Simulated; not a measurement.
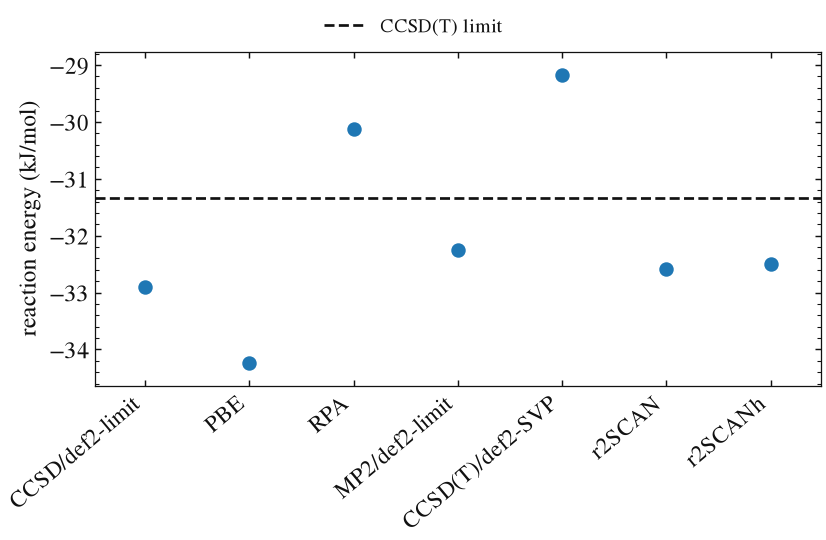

Electronic reaction energy of C₂H₉FGeOSi (CO[Si](C)(F)[GeH3]) + GeHF₃ ([F][GeH]([F])[F]) → C₂H₇FOSi (CO[SiH](C)F) + Ge₂H₃F₃ ([F][Ge]([F])([F])[GeH3]) (SMILES in brackets) at several levels (functionals in def2-TZVPP unless a basis is named), isolated molecules at PBE0-D4 triple-zeta geometries, minima by their frequencies, no zero-point or thermal terms. The line is frozen-core CCSD(T) at the basis limit (MP2 extrapolated from triple and quadruple zeta, plus CCSD(T) less MP2 in a smaller set). RPA holds a correlation term that converges slowly with the basis, so part of the distance to the limit is basis error. The distance of CCSD(T)/def2-SVP to the limit includes basis error.

> Which level comes closest to the line (CCSD(T) limit), and which misses most?

Closest MP2/def2-limit (−32.2 kJ/mol), against −31.3 kJ/mol; farthest PBE (−34.2 kJ/mol).

> Give the values.

```tsv
level	kJ/mol	less CCSD(T) limit
CCSD/def2-limit	−32.9	−1.6
PBE	−34.2	−2.9
RPA	−30.1	1.2
MP2/def2-limit	−32.2	−0.9
CCSD(T)/def2-SVP	−29.2	2.2
r2SCAN	−32.6	−1.3
r2SCANh	−32.5	−1.2
CCSD(T) limit	−31.3	0.0
```

Known limits of this run: no scalar relativity up to krypton; outer-core shells are correlated without core-valence functions, which makes the correlated values less sure; one conformer of each flexible molecule.
